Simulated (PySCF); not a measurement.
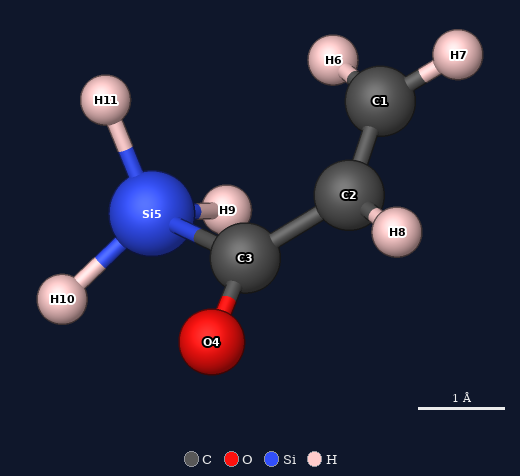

Fig. 1: The starting structure (ball-and-stick view, seen at a tilt; atoms are numbered from 1 in the order of the input). Bond lengths as drawn: C–C 1.30 to 1.46 Å, C–H 1.06 to 1.09 Å, C–O 1.23 Å, C–Si 1.94 Å and H–Si 1.45 to 1.50 Å.

**C3H6OSi: geometry relaxation**

System: C3H6OSi, SMILES C=CC(=O)[SiH3].
Method: PBE0-D3(BJ)/def2-SVP geometry optimisation, gas phase (PySCF 2.14.0).

It belongs to a series of runs on one base structure; here: terminal F group replaced by H.

The program's output:
```
step   0  E = -482.01491010  max force = 0.047586
step   1  E = -482.01969205  max force = 0.007689
step   2  E = -482.01985214  max force = 0.005427
step   3  E = -482.02013079  max force = 0.002764
step   4  E = -482.02016155  max force = 0.001421
step   5  E = -482.02016666  max force = 0.001004
step   6  E = -482.02017993  max force = 0.000652
step   7  E = -482.02018436  max force = 0.000183
optimisation converged
```

Trajectory as extended XYZ (Å, eV, eV/Å), 8 frames, from step=0 to step=7:
```
11
Properties=species:S:1:pos:R:3:forces:R:3 step=0 energy=-13116.29379
C    -1.5724    0.6568   -0.0971   -1.3321   2.4469   0.0460
C    -1.1997   -0.5850   -0.1620    1.1347  -1.5784  -0.0606
C     0.1995   -1.0009   -0.1257    1.2770  -0.8512  -0.0359
O     0.5516   -2.1647   -0.2872   -0.6148   0.6005   0.0663
Si    1.6241    0.2698    0.1969   -0.7264  -0.1411   0.6255
H    -0.8946    1.5006   -0.0155    0.4191   0.1378   0.0724
H    -2.6261    0.9494   -0.1433   -0.0244  -0.0992   0.0031
H    -1.8923   -1.3843   -0.2629   -0.9088  -0.9368  -0.1262
H     1.3324    0.9855    1.4775    0.1023   0.0961   0.0004
H     2.8683   -0.4793    0.2993    0.5337  -0.2934   0.0067
H     1.6474    1.2263   -0.8956    0.1397   0.6187  -0.5977
11
Properties=species:S:1:pos:R:3:forces:R:3 step=1 energy=-13116.42391
C    -1.5947    0.7021   -0.1446    0.1471  -0.3073  -0.0566
C    -1.2075   -0.5803   -0.1974   -0.2120   0.1378  -0.0788
C     0.1952   -1.0344   -0.0426   -0.3954   0.1936   0.2811
O     0.4305   -2.2194    0.0395    0.2735  -0.2639  -0.1074
Si    1.6349    0.2498    0.1745    0.1759   0.1177  -0.0642
H    -0.8736    1.5123   -0.0091    0.0408   0.0836   0.0056
H    -2.6436    0.9859   -0.2327   -0.0806   0.0408   0.0019
H    -1.9364   -1.3952   -0.3241    0.1012   0.1100   0.0153
H     1.4324    1.0585    1.4172   -0.0333  -0.0518   0.0143
H     2.9028   -0.5225    0.2744   -0.0014  -0.0064  -0.0090
H     1.7025    1.2130   -0.9707   -0.0157  -0.0542  -0.0022
11
Properties=species:S:1:pos:R:3:forces:R:3 step=2 energy=-13116.42827
C    -1.5634    0.7020   -0.1520   -0.0623  -0.0507  -0.0302
C    -1.2172   -0.5894   -0.1870    0.0733  -0.2475   0.0560
C     0.1809   -1.0536   -0.0128    0.2247   0.1831  -0.0061
O     0.4825   -2.2291    0.0307   -0.2791   0.0394  -0.0512
Si    1.6101    0.2539    0.1795    0.0629   0.0465   0.0364
H    -0.8230    1.4984   -0.0181   -0.0112  -0.0173   0.0120
H    -2.6052    1.0167   -0.2524    0.0057   0.0158  -0.0220
H    -1.9569   -1.3878   -0.3205   -0.0348   0.0352   0.0077
H     1.4099    1.0438    1.4338    0.0184   0.0077   0.0146
H     2.8910   -0.5003    0.2495   -0.0073  -0.0013  -0.0076
H     1.6340    1.2152   -0.9665    0.0098  -0.0108  -0.0095
11
Properties=species:S:1:pos:R:3:forces:R:3 step=3 energy=-13116.43585
C    -1.5917    0.6968   -0.1620   -0.0684   0.0890  -0.0156
C    -1.2193   -0.5862   -0.1777    0.0952   0.0238   0.0714
C     0.1840   -1.0312    0.0007   -0.0287  -0.0764  -0.1421
O     0.4522   -2.2158    0.0192    0.0435   0.0558   0.0388
Si    1.6377    0.2573    0.1883   -0.0480  -0.0254   0.0615
H    -0.8680    1.5095   -0.0296   -0.0106  -0.0275   0.0073
H    -2.6385    0.9918   -0.2789    0.0343   0.0020  -0.0111
H    -1.9464   -1.3942   -0.3105   -0.0117  -0.0361   0.0061
H     1.4624    1.0394    1.4514    0.0107   0.0082  -0.0017
H     2.9062   -0.5188    0.2385   -0.0089  -0.0051  -0.0053
H     1.6642    1.2210   -0.9549   -0.0073  -0.0081  -0.0093
11
Properties=species:S:1:pos:R:3:forces:R:3 step=4 energy=-13116.43669
C    -1.5977    0.6987   -0.1635    0.0731  -0.0023  -0.0067
C    -1.2153   -0.5826   -0.1750   -0.0585  -0.0520  -0.0024
C     0.1873   -1.0314   -0.0079   -0.0007   0.0628   0.0156
O     0.4590   -2.2143    0.0188   -0.0035  -0.0069  -0.0148
Si    1.6368    0.2561    0.1901   -0.0038   0.0018   0.0134
H    -0.8745    1.5109   -0.0320   -0.0061   0.0202  -0.0049
H    -2.6439    0.9906   -0.2841    0.0036  -0.0084   0.0078
H    -1.9409   -1.3942   -0.3022   -0.0031  -0.0128  -0.0003
H     1.4631    1.0377    1.4539   -0.0010  -0.0012  -0.0031
H     2.9038   -0.5222    0.2389    0.0003  -0.0014  -0.0012
H     1.6649    1.2205   -0.9527   -0.0001   0.0002  -0.0032
11
Properties=species:S:1:pos:R:3:forces:R:3 step=5 energy=-13116.43682
C    -1.5843    0.6955   -0.1651   -0.0335  -0.0403  -0.0162
C    -1.2189   -0.5911   -0.1737    0.0195   0.0427  -0.0099
C     0.1856   -1.0330   -0.0115   -0.0265  -0.0077   0.0516
O     0.4636   -2.2142    0.0150    0.0212  -0.0384  -0.0233
Si    1.6272    0.2606    0.1920    0.0170   0.0105  -0.0079
H    -0.8536    1.5018   -0.0401    0.0048   0.0021  -0.0054
H    -2.6274    0.9981   -0.2821   -0.0196   0.0087   0.0067
H    -1.9482   -1.4011   -0.2956    0.0105   0.0226   0.0042
H     1.4510    1.0392    1.4572   -0.0027  -0.0032  -0.0018
H     2.8971   -0.5129    0.2379    0.0020   0.0000   0.0007
H     1.6505    1.2269   -0.9496    0.0074   0.0031   0.0012
11
Properties=species:S:1:pos:R:3:forces:R:3 step=6 energy=-13116.43719
C    -1.5908    0.6961   -0.1667   -0.0100  -0.0064  -0.0099
C    -1.2175   -0.5879   -0.1731    0.0091   0.0036  -0.0066
C     0.1868   -1.0314   -0.0103   -0.0088   0.0013   0.0335
O     0.4632   -2.2135    0.0143    0.0045  -0.0032  -0.0181
Si    1.6321    0.2593    0.1928    0.0038   0.0022  -0.0045
H    -0.8659    1.5083   -0.0439    0.0057  -0.0044  -0.0031
H    -2.6364    0.9917   -0.2832   -0.0057   0.0012   0.0040
H    -1.9447   -1.3992   -0.2940    0.0007   0.0042   0.0038
H     1.4574    1.0369    1.4587   -0.0026  -0.0007  -0.0003
H     2.9003   -0.5171    0.2379    0.0004   0.0004   0.0006
H     1.6581    1.2267   -0.9479    0.0030   0.0017   0.0007
11
Properties=species:S:1:pos:R:3:forces:R:3 step=7 energy=-13116.43731
C    -1.5928    0.6945   -0.1706    0.0094   0.0066  -0.0008
C    -1.2176   -0.5888   -0.1711   -0.0052  -0.0058   0.0032
C     0.1873   -1.0304   -0.0085    0.0031  -0.0054  -0.0082
O     0.4658   -2.2122    0.0094   -0.0001   0.0064  -0.0022
Si    1.6323    0.2611    0.1951   -0.0030  -0.0028   0.0043
H    -0.8653    1.5055   -0.0547   -0.0083   0.0054   0.0008
H    -2.6389    0.9902   -0.2843    0.0055  -0.0036  -0.0033
H    -1.9442   -1.4011   -0.2877   -0.0016  -0.0049   0.0053
H     1.4584    1.0349    1.4634   -0.0007   0.0024  -0.0001
H     2.9008   -0.5152    0.2366   -0.0002   0.0008   0.0006
H     1.6569    1.2312   -0.9432    0.0010   0.0010   0.0005
```

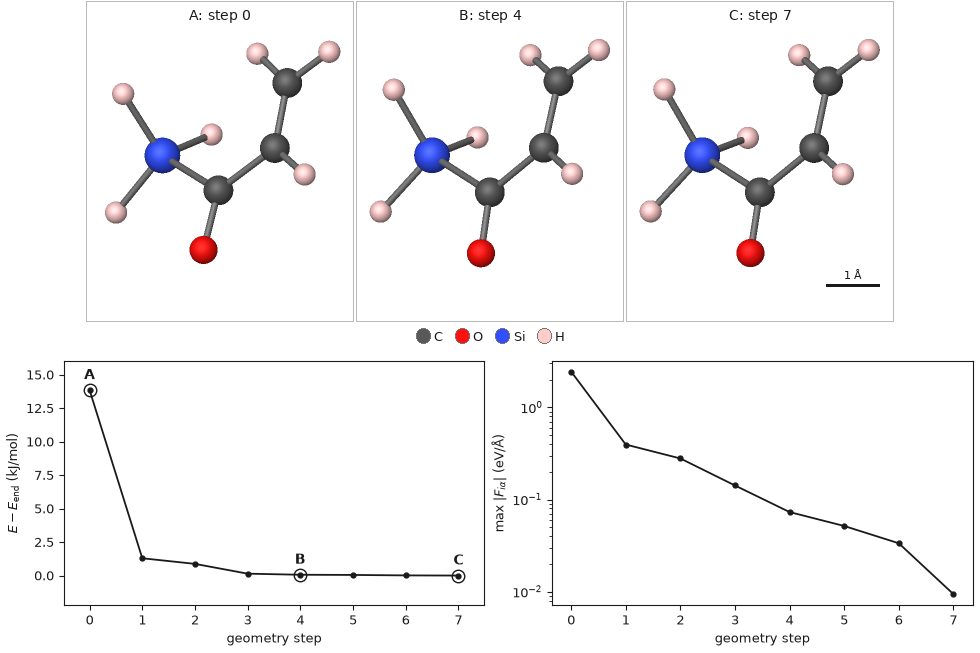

Fig. 2: Frames of the relaxation (ball-and-stick view, seen at a tilt) above the curves, on which the letters mark them (steps are counted from 0).

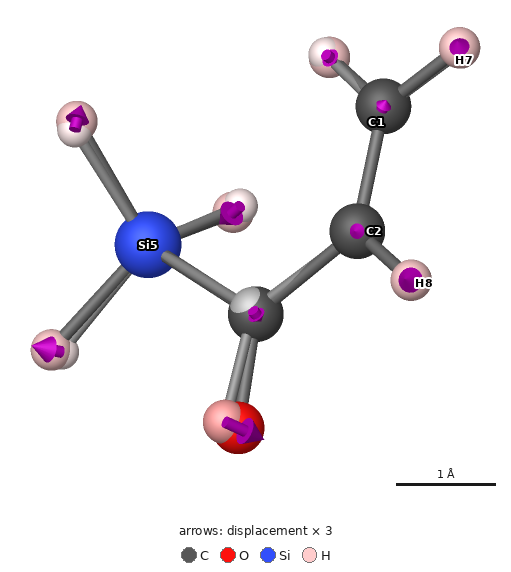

Fig. 3: Start (faint) and end (solid) with the displacements as pink arrows, magnified 3 times (ball-and-stick view, seen at a tilt). The two geometries are laid on each other by the best rigid fit. The atom that moves furthest after the best rigid fit is O4 (0.17 Å). Largest moves by element: O 0.17 Å, H 0.13 Å, C 0.06 Å, Si 0.01 Å. Distances before and after: Si5–H11 1.452 → 1.496 Å, C1–C2 1.298 → 1.337 Å, C2–H8 1.062 → 1.096 Å, Si5–H10 1.456 → 1.488 Å. Among the angles that change: H6–C1–H7 113.4° → 116.5°, C2–C1–H6 124.6° → 121.6°, C3–Si5–H11 108.6° → 111.3°. After 7 geometry steps the energy has fallen by 13.8 kJ/mol. Largest force component: 2.4 eV/Å at the start, 0.0094 eV/Å at the end. (Atoms are counted from 1 in the order of the input.)

This output came from the following input.

Input:
```
{"job": {"xc": "PBE0", "basis": "def2-SVP", "d3": "d3bj", "grid": 1, "shake": 0.01, "kind": "geom"}, "charge": 0, "multiplicity": 1}
C     -1.572390     0.656800    -0.097130
C     -1.199650    -0.585000    -0.162020
C      0.199470    -1.000890    -0.125720
O      0.551590    -2.164660    -0.287240
Si     1.624100     0.269790     0.196940
H     -0.894620     1.500550    -0.015550
H     -2.626070     0.949360    -0.143260
H     -1.892340    -1.384260    -0.262930
H      1.332420     0.985520     1.477540
H      2.868250    -0.479290     0.299280
H      1.647360     1.226250    -0.895580
```

The first line tells a small driver script what to run in PySCF; the rest is the geometry in Å.

Run as:
```bash
OMP_NUM_THREADS=1 python <driver script> task.json out
```

Results in brief:

- outcome: converged
- total energy: −482.020184 hartree
- dipole moment: 2.79 D
- point group: C1
- hardware: 1 CPU thread, shared host
- wall time: 32 s
- peak memory: 0.43 GiB

Hardware used: one thread of Arm Neoverse V1. The machine was shared with other jobs.
